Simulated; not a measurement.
# C2H4O2S: harmonic frequencies at the relaxed geometry, by script

At which frequencies does C2H4O2S vibrate? Aim: harmonic frequencies at the relaxed geometry, for C2H4O2S, run from a script. SMILES: OC(=O)CS.

All numbers are computed with an electronic-structure code, driven from Python. Level of theory: B3LYP/def2-SVP.

**1. Starting point**

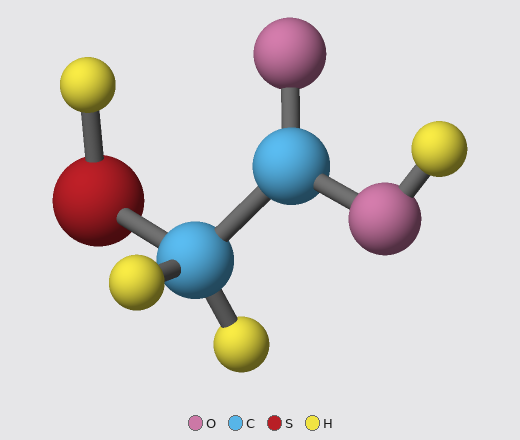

The structure that the script starts from, seen from a chosen angle (oxygen pink, carbon blue, sulfur red, hydrogen yellow).

The script holds or builds the structure itself.

**2. The script**

c2h4o2s_freq.py reads:

```python
import argparse
import itertools

import dft as az
from ase import Atoms
from ase.data import atomic_numbers, covalent_radii
from ase.thermochemistry import IdealGasThermo
import numpy as np

parser = argparse.ArgumentParser(description='Harmonic frequencies of C2H4O2S at its relaxed geometry.')
parser.add_argument('--basis', required=True, help='Gaussian basis set')
parser.add_argument('--xc', required=True, help='exchange-correlation functional')
args = parser.parse_args()

GEOMETRY = '''
O     1.67380   -0.37070   -0.68200
C     0.66730    0.14580    0.05520
O     0.91300    0.92800    0.95920
C    -0.67670   -0.40820   -0.35060
S    -2.03640    0.63460    0.24990
H     2.47960    0.05210   -0.31550
H    -0.74130   -0.45800   -1.44100
H    -0.78050   -1.41210    0.06980
H    -1.49890    0.88860    1.45510
'''

mol = az.Crystal.molecule()
for line in GEOMETRY.strip().splitlines():
    symbol, *xyz = line.split()
    mol = mol.atom(symbol, [float(v) for v in xyz])

calculation = (
    mol.calculation()
    .basis(gaussian=args.basis)
    .functional(args.xc)
)
symbols = [site.symbol for site in mol.cartesian_sites]
start = np.array([site.position_ang for site in mol.cartesian_sites], dtype=float)
def progress(event):
    if event['event'] == 'relax_step':
        row = event['data']
        print(f'step {row["step"]:3d}  E = {row["lagrangian_ev"]:.6f} eV  largest force component {row["allowed_force_max_ev_ang"]:.4f} eV/A')


rep = calculation.relax(force_tolerance=0.003).session().plan().execute(on_event=progress).report
end = np.array(rep['positions_ang'])

radius = [covalent_radii[atomic_numbers[s]] for s in symbols]
span = lambda where, i, j: np.linalg.norm(where[i] - where[j])
bonded = [(i, j) for i, j in itertools.combinations(range(len(symbols)), 2) if min(span(start, i, j), span(end, i, j)) < 1.2 * (radius[i] + radius[j])]
print('pair        before    after (A)')
for i, j in bonded:
    print(f'{symbols[i]}{i}-{symbols[j]}{j}'.ljust(10), f'{span(start, i, j):8.4f} {span(end, i, j):8.4f}')

minimum = az.Crystal.molecule()
for symbol, place in zip(symbols, end):
    minimum = minimum.atom(symbol, place.tolist())
vibrating = (
    minimum.calculation()
    .basis(gaussian=args.basis)
    .functional(args.xc)
    .phonons(temperatures=(200, 600, 100))
)
vib = vibrating.run(threads=1, backend='cpu').report['vibrations']
sums = vib['harmonic_sums']
modes = [m['omega_inv_cm'] for m in sums['modes_at_gamma'] if m['rigid_motion'] == 'no']
print('frequencies (1/cm):', ' '.join(f'{w:.0f}' for w in modes))
print('imaginary modes:', sum(w < 0 for w in modes), ' zero-point energy:', round(sums['zero_point_energy_ev'], 4), 'eV')
gas = IdealGasThermo(vib_energies=[w / 8065.544 for w in modes if w > 0], geometry='linear' if len(modes) == 3 * len(symbols) - 5 else 'nonlinear',
                     atoms=Atoms(symbols, positions=end), symmetrynumber=1, spin=0.0)
print(f'H(298 K) - E = {gas.get_enthalpy(298.15, verbose=False):.4f} eV')
print(f'S(298 K, 1 bar) = {96485.33 * gas.get_entropy(298.15, 1e5, verbose=False):.1f} J/(mol K) with symmetry number 1')
```

**3. What the engine is handed**

The package turns the script's settings into the engine's input (first run):

```yaml
crystal:
  periodic: [false, false, false]
  atoms:
    - { symbol: O, position_ang: [1.6738, -0.3707, -0.682] }
    - { symbol: C, position_ang: [0.6673, 0.1458, 0.0552] }
    - { symbol: O, position_ang: [0.913, 0.928, 0.9592] }
    - { symbol: C, position_ang: [-0.6767, -0.4082, -0.3506] }
    - { symbol: S, position_ang: [-2.0364, 0.6346, 0.2499] }
    - { symbol: H, position_ang: [2.4796, 0.0521, -0.3155] }
    - { symbol: H, position_ang: [-0.7413, -0.458, -1.441] }
    - { symbol: H, position_ang: [-0.7805, -1.4121, 0.0698] }
    - { symbol: H, position_ang: [-1.4989, 0.8886, 1.4551] }
basis:
  gaussian:
    orbitals: def2-SVP
hamiltonian:
  xc: b3lyp
relax:
  f_tol: 0.003
```

**4. Running it**

Run with:

```sh
$ python c2h4o2s_freq.py --basis def2-SVP --xc b3lyp
```

What it wrote:

```text
step   1  E = -17061.246385 eV  largest force component 1.1978 eV/A
step   2  E = -17061.290540 eV  largest force component 0.4281 eV/A
step   3  E = -17061.298653 eV  largest force component 0.1506 eV/A
step   4  E = -17061.301072 eV  largest force component 0.1609 eV/A
step   5  E = -17061.302317 eV  largest force component 0.0781 eV/A
step   6  E = -17061.302966 eV  largest force component 0.0200 eV/A
step   7  E = -17061.303192 eV  largest force component 0.0137 eV/A
step   8  E = -17061.303629 eV  largest force component 0.0353 eV/A
step   9  E = -17061.285978 eV  largest force component 1.1049 eV/A
step  10  E = -17061.303912 eV  largest force component 0.0101 eV/A
step  11  E = -17061.303595 eV  largest force component 0.1258 eV/A
step  12  E = -17061.304077 eV  largest force component 0.0394 eV/A
step  13  E = -17061.304176 eV  largest force component 0.0138 eV/A
step  14  E = -17061.304181 eV  largest force component 0.0082 eV/A
step  15  E = -17061.304185 eV  largest force component 0.0016 eV/A
pair        before    after (A)
O0-C1        1.3503   1.3456
O0-H5        0.9810   0.9736
C1-O2        1.2204   1.2044
C1-C3        1.5093   1.5174
C3-S4        1.8157   1.8257
C3-H6        1.0934   1.0984
C3-H7        1.0933   1.1037
S4-H8        1.3438   1.3531
frequencies (1/cm): 48 199 243 397 525 631 689 738 858 896 1001 1161 1188 1264 1389 1433 1863 2672 3050 3138 3736
imaginary modes: 0  zero-point energy: 1.6811 eV
H(298 K) - E = 1.8654 eV
S(298 K, 1 bar) = 325.6 J/(mol K) with symmetry number 1
```

Wall time 3.9 min (1 thread of Arm Neoverse V1, shared host); peak memory 0.32 GiB.

**5. What changed from run to run**

The engine's inputs for the other runs:

Run 2, against run 1:

```diff
@@ -4,9 +4,9 @@
-    - { symbol: O, position_ang: [1.6738, -0.3707, -0.682] }
-    - { symbol: C, position_ang: [0.6673, 0.1458, 0.0552] }
-    - { symbol: O, position_ang: [0.913, 0.928, 0.9592] }
-    - { symbol: C, position_ang: [-0.6767, -0.4082, -0.3506] }
-    - { symbol: S, position_ang: [-2.0364, 0.6346, 0.2499] }
-    - { symbol: H, position_ang: [2.4796, 0.0521, -0.3155] }
-    - { symbol: H, position_ang: [-0.7413, -0.458, -1.441] }
-    - { symbol: H, position_ang: [-0.7805, -1.4121, 0.0698] }
-    - { symbol: H, position_ang: [-1.4989, 0.8886, 1.4551] }
+    - { symbol: O, position_ang: [1.6524483973752377, -0.26693740886563205, -0.7633274271200521] }
+    - { symbol: C, position_ang: [0.6946968732786364, 0.13050158837368836, 0.09424456962690761] }
+    - { symbol: O, position_ang: [0.9232750890228805, 0.7839566059494443, 1.0797603693522824] }
+    - { symbol: C, position_ang: [-0.6670811000730671, -0.40028223562069537, -0.3137778206385208] }
+    - { symbol: S, position_ang: [-2.050925081131978, 0.6849640341281725, 0.176434761319633] }
+    - { symbol: H, position_ang: [2.4996011418444146, 0.06333564369827793, -0.4153061838718087] }
+    - { symbol: H, position_ang: [-0.709044418576612, -0.52383359175651, -1.4043942724094964] }
+    - { symbol: H, position_ang: [-0.7751193587697146, -1.4047980475767916, 0.13064403432814878] }
+    - { symbol: H, position_ang: [-1.5679515429697979, 0.9331934116700457, 1.4158219694129068] }
@@ -18,2 +18,5 @@
-relax:
-  f_tol: 0.003
+phonons:
+  temperatures:
+    t_min: 200.0
+    t_max: 600.0
+    t_step: 100.0
```

**6. The engine's runs**

From the records of these 2 runs:

| run | kind of run | energy from run 2 (eV) | SCF cycles in all | CPU time (s) |
| --- | --- | --- | --- | --- |
| 1 | relaxation | 0.0000 | 124 | 73 |
| 2 | phonons | 0.0000 | 340 | 160 |

**7. Path of the relaxation of run 1**

Relaxation path:

```csv
step,energy from step 1 (eV),largest force component (eV/Å)
1,0.0000,1.1978
2,-0.0442,0.4281
3,-0.0523,0.1506
4,-0.0547,0.1609
5,-0.0559,0.0781
6,-0.0566,0.0200
7,-0.0568,0.0137
8,-0.0572,0.0353
9,-0.0396,1.1049
10,-0.0575,0.0101
11,-0.0572,0.1258
12,-0.0577,0.0394
13,-0.0578,0.0138
14,-0.0578,0.0082
15,-0.0578,0.0016
```

Step 1 is the start. Steps 9, 11 were tried and not accepted.

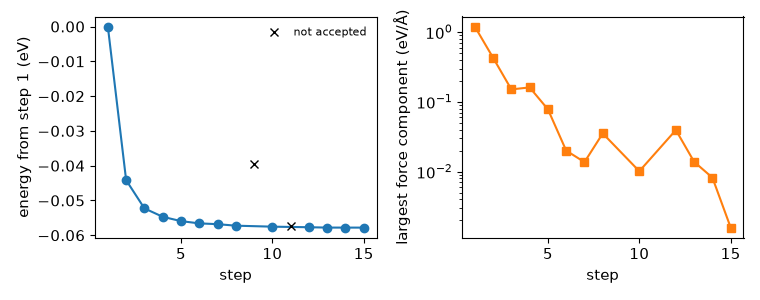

Energy and largest force along the relaxation.

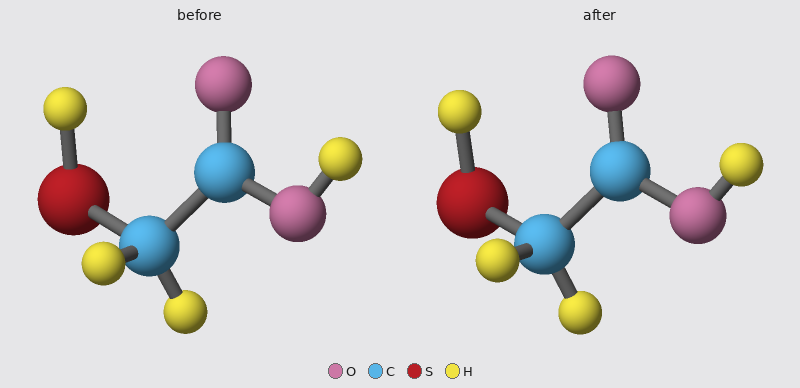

The structure before (left) and after (right) the relaxation, drawn at the same scale.

Before: Bond lengths: O1–C2 1.350 Å, C2–O3 1.220 Å, C2–C4 1.509 Å, C4–S5 1.816 Å, O1–H6 0.981 Å, C4–H7 1.093 Å, C4–H8 1.093 Å, S5–H9 1.344 Å. Angles: O1–C2–O3 120.0°, O1–C2–C4 112.1°, O3–C2–C4 127.9°, C2–O1–H6 104.1°, C2–C4–S5 111.5°, C2–C4–H7 109.7°, C2–C4–H8 108.6°, S5–C4–H7 108.2°, S5–C4–H8 109.2°, H7–C4–H8 109.6°, C4–S5–H9 96.1°.

After: Bond lengths: O1–C2 1.346 Å, C2–O3 1.204 Å, C2–C4 1.517 Å, C4–S5 1.826 Å, O1–H6 0.974 Å, C4–H7 1.098 Å, C4–H8 1.104 Å, S5–H9 1.353 Å. Angles: O1–C2–O3 123.1°, O1–C2–C4 111.3°, O3–C2–C4 125.5°, C2–O1–H6 106.9°, C2–C4–S5 113.6°, C2–C4–H7 109.9°, C2–C4–H8 107.3°, S5–C4–H7 107.7°, S5–C4–H8 111.0°, H7–C4–H8 107.1°, C4–S5–H9 94.8°.

**8. Harmonic frequencies**

Frequencies (cm⁻¹; negative: imaginary): 48, 199, 243, 397, 525, 631, 689, 738, 858, 896, 1001, 1161, 1188, 1264, 1389, 1433, 1863, 2672, 3050, 3138, 3736.

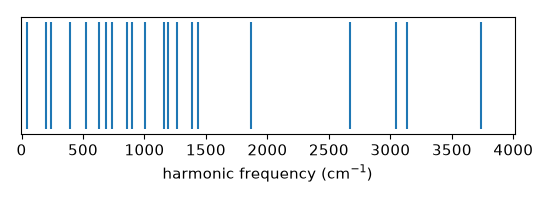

The harmonic frequencies as lines of equal height (no intensities).

**9. Summary of results**

| quantity | value |
| --- | --- |
| runs compared | 2 |
| moves of the relaxation of run 1 | 12 |
| energy gained in run 1 | 0.058 eV |
| last largest force component of run 1 | 0.0016 eV/Å |
| highest frequency | 3736 cm⁻¹ |
| imaginary modes | 0 |
| zero-point energy | 1.681 eV |

**Reading.** Run 1: The relaxation took 12 moves; the largest shift is 0.188 Å, of atom 3 (O). All frequencies are real, so the geometry is a minimum. The values are harmonic; measured fundamentals also hold anharmonic shifts, mostly downward for stretches. Reading the output:
- The frequencies are harmonic and unscaled, in a modest basis.
- The result belongs to the one conformer reached from this start, and soft torsions count as harmonic oscillators.
- The entropy takes a symmetry number of 1; a symmetric molecule's is lower by R ln(sigma).
